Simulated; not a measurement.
**C3H2F (doublet): density, localisation and related maps**

The calculation's input:

```
crystal:
  periodic: [false, false, false]
  atoms:
    - {symbol: C, position_ang: [0.997359, -2.964334, 0.970126]}
    - {symbol: C, position_ang: [0.076117, -0.624908, 0.427690]}
    - {symbol: C, position_ang: [0.527404, -1.754170, 0.679230]}
    - {symbol: F, position_ang: [-0.766276, 2.212711, -0.685599]}
    - {symbol: H, position_ang: [-0.517781, 2.625365, -1.471564]}
    - {symbol: H, position_ang: [-0.251235, 0.346481, 0.117428]}
basis:
  gaussian: {orbitals: def2-TZVPP}
magnetization: {spin_polarized: true, initial_magnetization: 1}
hamiltonian: {xc: pbe0, dispersion: d4}
output: {orbitals: {seedname: orbitals}}
```

Command:

```sh
dft run in.yaml --threads 2 --pin off --events-out ev --progress --plain --max-ram 4352MiB
```

Geometry: PBE0-D4/def2-TZVP; at this geometry the atoms fall into two loosely joined parts.

Level of theory: UKS PBE0-D4/def2-TZVPP.

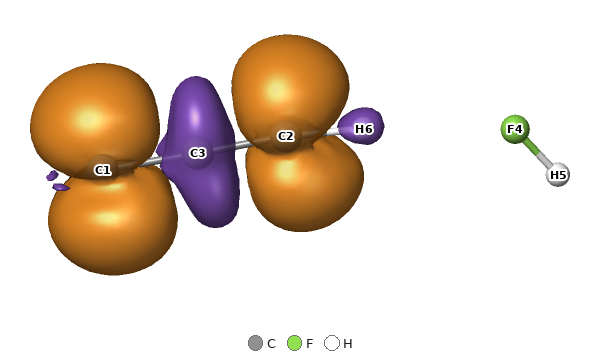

Figure 1. Isosurfaces of the spin density (α minus β) at +0.02 (orange) and −0.02 e/Å³ (purple), seen at a tilt.

Question: Where is the unpaired spin?

Answer: The unpaired spin (1 electron) lies mostly on C1 (about 0.6) and C2 (about 0.4), in electrons by Hirshfeld's partition.

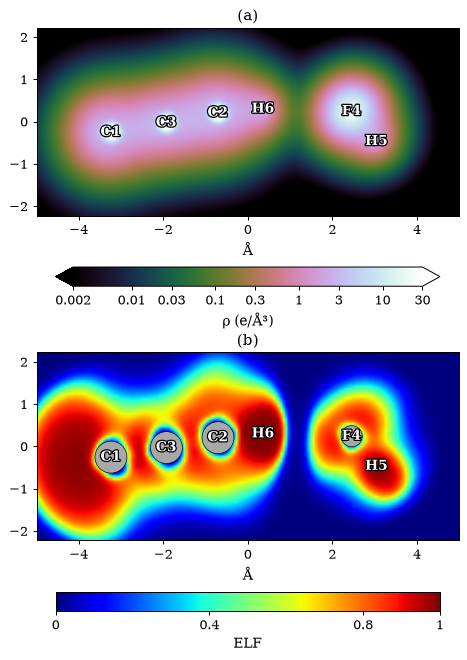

Figure 2. (a) total electron density; (b) electron localisation function on the molecular plane. Grey discs cover the atomic cores in the ELF map.

Question: What does the map show?

Answer:
- The plane passes through C, F and H nuclei.
- C–C (1.24 Å): ρ is about 2.7 e/Å³ halfway; the ELF peaks at about 0.90 between the atoms; a short, multiple covalent bond.
- F–H (0.92 Å): ρ at the midpoint is about 4.8 e/Å³; the ELF climbs to about 1 towards the hydrogen, as it does in any bond to H; an ordinary covalent bond to hydrogen.
- C–C (1.33 Å): ρ is about 2.4 e/Å³ halfway; the ELF peaks at about 0.95 between the atoms; a short, multiple covalent bond.
- C–H (1.07 Å): the density is about 2.2 e/Å³ at the midpoint; the ELF climbs to about 1 towards the hydrogen: an ordinary covalent bond to hydrogen.
- The ELF also peaks beside C1 and F4, away from the bonds: non-bonding electrons, paired or unpaired.

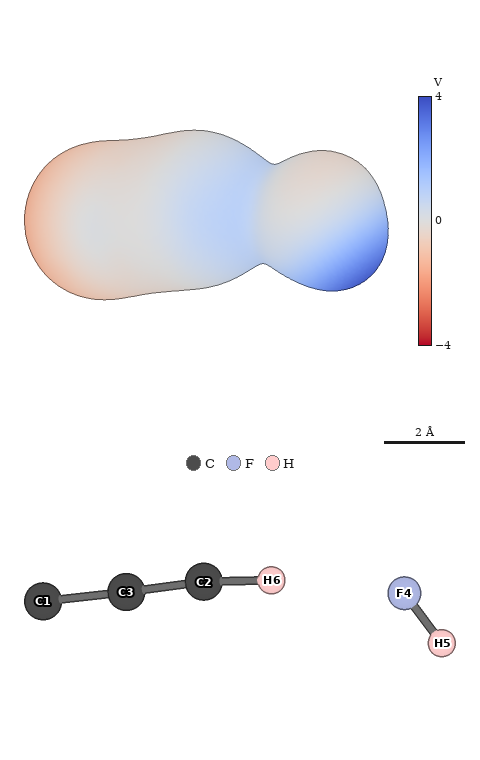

Figure 3. The molecular electrostatic potential painted on the density surface at 0.001 e/bohr³, seen at a tilt; red is negative and blue positive. The bare structure is drawn below in the same view.

Question: Where is the surface potential most negative and most positive?

Answer: The most negative region (about −1.6 V) lies over C1, the most positive (about +3.4 V) over H5.

Run time: the PBE0-D4/def2-TZVPP run behind this (6 atoms in its input) took 12 s on 2 threads of Arm Neoverse V1. The host was shared with other jobs. The program was a development build.
